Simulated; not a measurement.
## CH$_{9}$BOSi: geometry relaxation (part 2 of 2)

The same run, continued: CH$_{9}$BOSi; RKS PBE0-D4/def2-TZVP. The geometry is a transition state displaced along its imaginary mode. The reaction was set up to form B1–O6 and C2–H5 and to break B1–C2 and H5–O6 (atoms counted from 1 in the order of the input); sticks are drawn by distance alone.

Geometry of the input (Å):
```
B  -0.1963  -0.7187  0.6043
C  -0.8950  0.9297  1.2394
H  -1.0898  -1.1284  -0.0862
H  0.0072  -1.3144  1.6465
H  -0.0237  0.6748  0.6650
O  1.0180  -0.2325  -0.0878
Si 1.1359  -0.3586  -1.7040
H  -1.7048  0.3104  1.6654
H  -1.3789  1.6120  0.5520
H  -0.4013  1.4215  2.0677
H  2.4057  0.2806  -2.1268
H  -0.0036  0.3255  -2.3957
H  1.1268  -1.8020  -2.0397
```

What the program printed, continued
```
relax step  73: F+E_penalty+E_count = -11780.18543240 eV  Δ(F+E_penalty+E_count) = -4.679e-5 eV  max|allowed force component| = 1.081e-2 eV/Å  Δτ_max = 0.0335 Å  (30 SCF iters, accepted)
relax step  74: F+E_penalty+E_count = -11780.18514243 eV  Δ(F+E_penalty+E_count) = +2.900e-4 eV  max|allowed force component| = 7.522e-2 eV/Å  Δτ_max = 0.0713 Å  (29 SCF iters, rejected (line search))
relax step  75: F+E_penalty+E_count = -11780.18526348 eV  Δ(F+E_penalty+E_count) = +1.689e-4 eV  max|allowed force component| = 6.209e-2 eV/Å  Δτ_max = 0.0349 Å  (31 SCF iters, rejected (line search))
relax step  76: F+E_penalty+E_count = -11780.18546560 eV  Δ(F+E_penalty+E_count) = -3.319e-5 eV  max|allowed force component| = 5.223e-3 eV/Å  Δτ_max = 0.0170 Å  (31 SCF iters, accepted)
these checks for a lower state are left out or cut short: starts, cluster_reference, orbital_swaps, neighbouring_geometries, increment
1164 factors; their error is unknown
mean field evaluation 544: about -11780.0164 eV, gradient 1.2e-5 eV
mean field -11780.01637897 eV, -432.9076171451 hartree, gradient 1.2e-5 eV, S^2 0.000000; 0 other end points of the search recorded, 0 dependent functions left out
the calculation of the forces begins
reference -11780.01641791 eV, -432.9076185764 hartree; 21, 21 occupied and 163, 163 virtual orbitals, 1164 factors
relax step  77: F+E_penalty+E_count = -11780.18548653 eV  Δ(F+E_penalty+E_count) = -2.093e-5 eV  max|allowed force component| = 4.230e-3 eV/Å  Δτ_max = 0.0194 Å  (32 SCF iters, accepted)
```

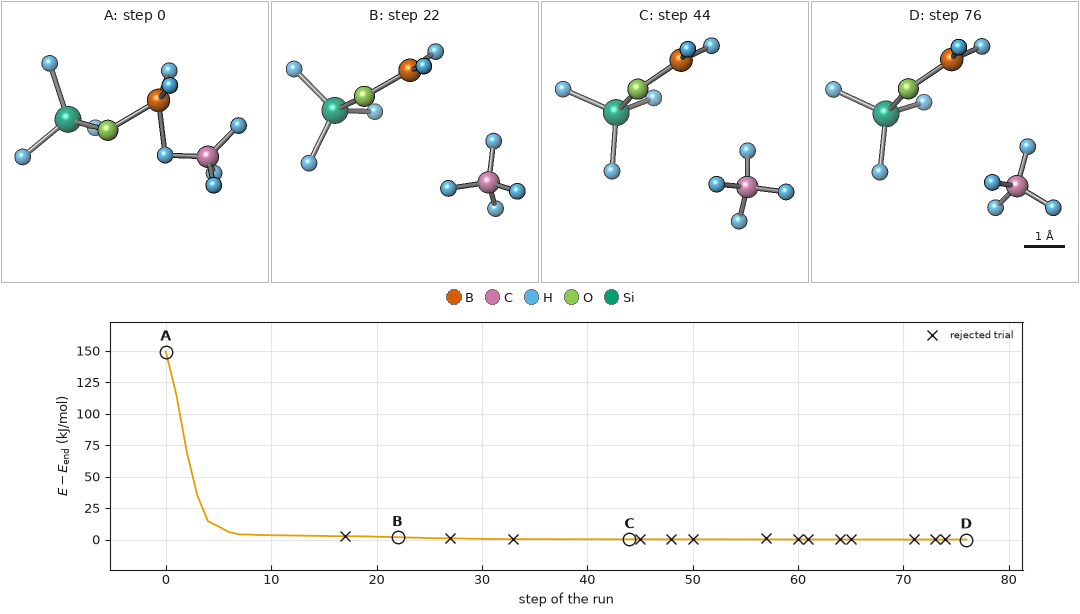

Figure 1. Frames of the relaxation (ball-and-stick view, seen at a tilt) above the curves, on which the letters mark them (the first geometry is step 0 here and step 1 in the log).

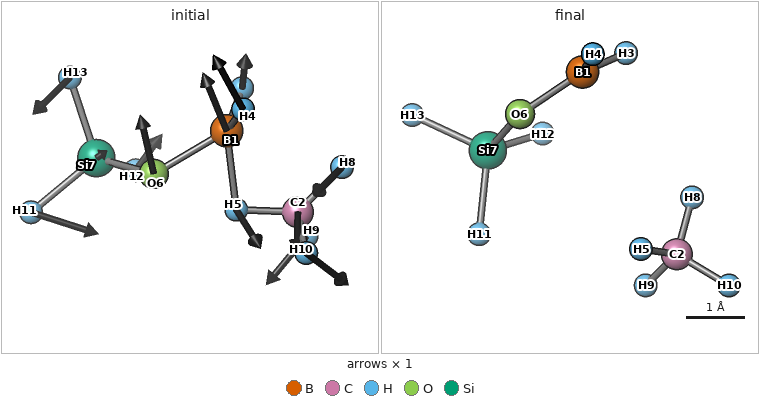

Figure 2. Before (left) and after (right) the relaxation, at one scale (ball-and-stick view, seen at a tilt). The black arrows give the displacements, at true length. The largest move after the best rigid fit is that of H11, 1.25 Å. By element the largest moves are H 1.25 Å, B 1.15 Å, O 1.08 Å, C 0.76 Å, Si 0.25 Å. Distances before and after: B1–H5 1.405 → 3.252 Å, B1–O6 1.480 → 1.346 Å, O6–Si7 1.625 → 1.658 Å, B1–H4 1.218 → 1.199 Å. Among the angles that change: H5–C2–H8 131.9° → 109.8°, B1–O6–Si7 119.9° → 132.0°, H5–C2–H10 98.5° → 109.3°. After 76 geometry steps the energy has fallen by 149.4 kJ/mol. The largest force component goes from 2.4 to 0.0042 eV/Å. The line search rejected the trial steps at points 17, 27, 33, 45, 48, 50, 57, 60 and more (counted from 0) and went back. (Atoms are counted from 1 in the order of the input.)

```
1164 factors; their error is unknown
mean field -11780.01637897 eV, -432.9076171451 hartree, gradient 3.2e-5 eV, S^2 0.000000; 1 other end points of the search recorded, 0 dependent functions left out
the calculation of the forces begins
reference -11780.01641791 eV, -432.9076185764 hartree; 21, 21 occupied and 163, 163 virtual orbitals, 1164 factors
Total energy: -11780.18552547 eV, -432.9138331646 hartree
Atom 0 at     0.185922    -1.843261     0.528282 Å, force    -0.000062    -0.003362    -0.002710 eV/Å
Atom 1 at    -0.869985     1.598892     1.176883 Å, force     0.004018    -0.004230     0.002423 eV/Å
Atom 2 at    -0.975180    -1.888486     0.212373 Å, force    -0.000057     0.000989     0.000674 eV/Å
Atom 3 at     0.589257    -2.363131     1.530209 Å, force    -0.000294     0.001494     0.000732 eV/Å
Atom 4 at     0.097969     1.248189     1.534735 Å, force     0.001712     0.001040    -0.000190 eV/Å
Atom 5 at     1.073622    -1.201415    -0.254500 Å, force     0.000665     0.000647     0.002012 eV/Å
Atom 6 at     0.897281    -0.358066    -1.670833 Å, force    -0.000431     0.000513    -0.001250 eV/Å
Atom 7 at    -1.500163     0.746451     0.923052 Å, force    -0.003190    -0.000086    -0.000155 eV/Å
Atom 8 at    -0.727020     2.221842     0.294331 Å, force     0.000554     0.001641    -0.003523 eV/Å
Atom 9 at    -1.353139     2.183996     1.958541 Å, force    -0.003039     0.001444     0.002027 eV/Å
Atom 10 at     1.435788     1.005659    -1.459607 Å, force    -0.000056    -0.000064    -0.000182 eV/Å
Atom 11 at    -0.535830    -0.296058    -2.055421 Å, force     0.000209     0.000053    -0.000091 eV/Å
Atom 12 at     1.681577    -1.054614    -2.718047 Å, force    -0.000030    -0.000078     0.000233 eV/Å
Dipole moment:    -0.043838     0.119526    -0.160736 e Å
```

Trajectory as extended XYZ (Å, eV, eV/Å), 8 of the 77 frames kept, from step=1 to step=77
```
13
Properties=species:S:1:pos:R:3:forces:R:3 step=1 energy=-11778.63721
B    -0.1963   -0.7187    0.6043    1.0846  -0.9872  -0.1444
C    -0.8950    0.9297    1.2394   -2.4168   0.9898   1.6148
H    -1.0898   -1.1284   -0.0862   -0.0464   0.1133  -0.0867
H     0.0072   -1.3144    1.6465   -0.0351   0.3088  -0.3108
H    -0.0237    0.6748    0.6650    0.6784  -0.0289  -0.4530
O     1.0180   -0.2325   -0.0878    0.0363  -0.8993   0.2011
Si    1.1359   -0.3586   -1.7040    0.0726  -0.1178  -0.4288
H    -1.7048    0.3104    1.6654    0.7271  -0.0665  -0.3912
H    -1.3789    1.6120    0.5520   -0.1196   0.4307  -0.0182
H    -0.4013    1.4215    2.0677   -0.0926   0.3846   0.2547
H     2.4057    0.2806   -2.1268    0.0206  -0.0142  -0.0324
H    -0.0036    0.3255   -2.3957    0.0821  -0.0639   0.0523
H     1.1268   -1.8020   -2.0397    0.0088  -0.0495  -0.2574
13
Properties=species:S:1:pos:R:3:forces:R:3 step=12 energy=-11780.15121
B     0.1449   -1.4884    0.4261    0.0528   0.0967  -0.0248
C    -1.1404    1.5421    1.4766    0.0689  -0.0287   0.0282
H    -0.9088   -1.7400   -0.1000   -0.0088  -0.0146  -0.0036
H     0.3354   -1.6979    1.5903    0.0026  -0.0261  -0.0047
H    -0.1853    1.4927    0.9459   -0.1163  -0.0113   0.0726
O     1.1515   -0.9504   -0.2951   -0.0387  -0.0556   0.0267
Si    1.2204   -0.5495   -1.9050    0.0088  -0.0066  -0.0123
H    -1.6296    0.5646    1.4608    0.0576   0.0827  -0.0041
H    -1.7856    2.2749    0.9926    0.0013  -0.0051  -0.0029
H    -0.9628    1.8410    2.5125   -0.0107  -0.0399  -0.0996
H     2.4407    0.2683   -2.0940   -0.0154  -0.0034   0.0049
H     0.0149    0.2287   -2.2869    0.0018  -0.0112   0.0021
H     1.3049   -1.7861   -2.7236   -0.0039   0.0231   0.0176
13
Properties=species:S:1:pos:R:3:forces:R:3 step=23 energy=-11780.16614
B     0.1605   -1.6000    0.4926   -0.0608  -0.0363   0.0571
C    -1.0382    1.5823    1.3591   -0.0053   0.0053   0.0014
H    -0.9549   -1.7165    0.0525   -0.0016   0.0076   0.0109
H     0.4354   -1.9300    1.6115   -0.0030  -0.0119  -0.0013
H     0.0211    1.4688    1.1270   -0.0069  -0.0005   0.0017
O     1.1409   -1.0967   -0.2792    0.0502   0.0561  -0.0496
Si    1.1016   -0.5179   -1.8339    0.0189  -0.0042  -0.0525
H    -1.5848    0.6934    1.0426    0.0083   0.0085   0.0001
H    -1.4336    2.4530    0.8357    0.0099  -0.0116   0.0051
H    -1.1587    1.7173    2.4338    0.0021  -0.0021  -0.0130
H     2.0683    0.6049   -1.9141   -0.0448  -0.0357   0.0122
H    -0.2690   -0.0503   -2.1716    0.0391  -0.0180   0.0091
H     1.5115   -1.6082   -2.7560   -0.0061   0.0427   0.0189
13
Properties=species:S:1:pos:R:3:forces:R:3 step=34 energy=-11780.18215 accepted=F
B     0.1367   -1.8226    0.5648    0.0388  -0.0984  -0.0356
C    -0.8504    1.6537    1.1566   -0.0068  -0.0075   0.0225
H    -1.0127   -1.8890    0.2129   -0.0150   0.0360   0.0121
H     0.5113   -2.3109    1.5942   -0.0094   0.0404   0.0021
H     0.2123    1.4091    1.1471   -0.0235  -0.0032  -0.0050
O     1.0495   -1.2184   -0.2197   -0.0144   0.0468  -0.0327
Si    0.9119   -0.4288   -1.6733    0.0098  -0.0204   0.0584
H    -1.4122    0.8969    0.6067    0.0226   0.0180   0.0139
H    -1.0011    2.6263    0.6876   -0.0023  -0.0186   0.0227
H    -1.2032    1.6841    2.1886    0.0073   0.0116  -0.0527
H     1.3873    0.9613   -1.4843    0.0062   0.0043  -0.0012
H    -0.5021   -0.4325   -2.1258   -0.0087  -0.0060  -0.0049
H     1.7728   -1.1292   -2.6554   -0.0047  -0.0030   0.0004
13
Properties=species:S:1:pos:R:3:forces:R:3 step=44 energy=-11780.18367
B     0.1831   -1.8447    0.5698    0.0009  -0.0046  -0.0082
C    -0.8606    1.6499    1.1425   -0.0026  -0.0010  -0.0017
H    -0.9802   -1.8874    0.2616    0.0009   0.0026   0.0019
H     0.5885   -2.3447    1.5808    0.0006   0.0010   0.0022
H     0.1614    1.3087    1.3056    0.0074  -0.0022   0.0008
O     1.0714   -1.2284   -0.2331   -0.0032   0.0035  -0.0019
Si    0.8900   -0.4128   -1.6654    0.0019  -0.0043   0.0061
H    -1.4015    0.9236    0.5356   -0.0020  -0.0028  -0.0012
H    -0.8434    2.6104    0.6287    0.0001   0.0032  -0.0019
H    -1.3624    1.7593    2.1032   -0.0028   0.0027   0.0039
H     1.4000    0.9648   -1.4744    0.0005   0.0018   0.0003
H    -0.5411   -0.3853   -2.0612   -0.0022  -0.0003  -0.0004
H     1.6949   -1.1135   -2.6938    0.0004   0.0002   0.0001
13
Properties=species:S:1:pos:R:3:forces:R:3 step=55 energy=-11780.18460
B     0.1860   -1.8636    0.5491    0.0017  -0.0019   0.0008
C    -0.8585    1.6383    1.1502   -0.0076   0.0004  -0.0027
H    -0.9772   -1.9065    0.2409   -0.0005   0.0003   0.0000
H     0.5946   -2.3812    1.5502   -0.0008   0.0011  -0.0011
H     0.1367    1.2756    1.4083   -0.0043   0.0078   0.0001
O     1.0702   -1.2257   -0.2410    0.0003  -0.0012   0.0037
Si    0.8851   -0.3854   -1.6581   -0.0009   0.0026  -0.0047
H    -1.4366    0.8341    0.6929    0.0040   0.0200   0.0115
H    -0.7716    2.4684    0.4488   -0.0010  -0.0201   0.0143
H    -1.3651    1.9771    2.0542    0.0085  -0.0088  -0.0227
H     1.3872    0.9915   -1.4426   -0.0003  -0.0011   0.0002
H    -0.5460   -0.3596   -2.0549    0.0016   0.0008   0.0007
H     1.6953   -1.0628   -2.6981   -0.0007   0.0003   0.0001
13
Properties=species:S:1:pos:R:3:forces:R:3 step=66 energy=-11780.18203 accepted=F
B     0.1927   -1.8500    0.5462   -0.2725  -0.1550  -0.1885
C    -0.8643    1.6211    1.1617   -0.0210   0.0321   0.0000
H    -0.9728   -1.9054    0.2266    0.0897   0.0522   0.0714
H     0.5968   -2.3856    1.5316    0.0614  -0.0108   0.1599
H     0.1127    1.2594    1.4822   -0.0071  -0.0110   0.0017
O     1.0727   -1.2181   -0.2466    0.1116   0.1552  -0.1414
Si    0.8877   -0.3729   -1.6652    0.0684  -0.0079   0.1398
H    -1.4707    0.7906    0.8007    0.0130  -0.0218  -0.0079
H    -0.7359    2.3515    0.3628   -0.0010  -0.0060   0.0071
H    -1.3712    2.0908    2.0042    0.0164   0.0058  -0.0005
H     1.4143    0.9947   -1.4472    0.0010  -0.0024  -0.0063
H    -0.5430   -0.3186   -2.0453   -0.0608  -0.0119  -0.0233
H     1.6810   -1.0576   -2.7117    0.0009  -0.0186  -0.0121
13
Properties=species:S:1:pos:R:3:forces:R:3 step=77 energy=-11780.18549
B     0.1859   -1.8433    0.5283   -0.0001  -0.0034  -0.0027
C    -0.8700    1.5989    1.1769    0.0040  -0.0042   0.0024
H    -0.9752   -1.8885    0.2124   -0.0001   0.0010   0.0007
H     0.5893   -2.3631    1.5302   -0.0003   0.0015   0.0007
H     0.0980    1.2482    1.5347    0.0017   0.0010  -0.0002
O     1.0736   -1.2014   -0.2545    0.0007   0.0006   0.0020
Si    0.8973   -0.3581   -1.6708   -0.0004   0.0005  -0.0013
H    -1.5002    0.7465    0.9231   -0.0032  -0.0001  -0.0002
H    -0.7270    2.2218    0.2943    0.0006   0.0016  -0.0035
H    -1.3531    2.1840    1.9585   -0.0030   0.0014   0.0020
H     1.4358    1.0057   -1.4596   -0.0001  -0.0001  -0.0002
H    -0.5358   -0.2961   -2.0554    0.0002   0.0001  -0.0001
H     1.6816   -1.0546   -2.7180    0.0000  -0.0001   0.0002
```

Key numbers

```csv
quantity,value
outcome,converged
total energy,−11780.1855 eV
mean-field energy,−11780.0164 eV
dispersion energy,−0.1691 eV
SCF solution under orbital rotations,stable
largest force (length of the vector) at the end,0.006 eV/Å
dipole moment,0.98 D
wall time,5 min (CPU time 19 min)
peak memory,0.44 GiB
```

Hardware used: 4 threads of Arm Neoverse N1. The host was shared with other jobs. The program was a development build.
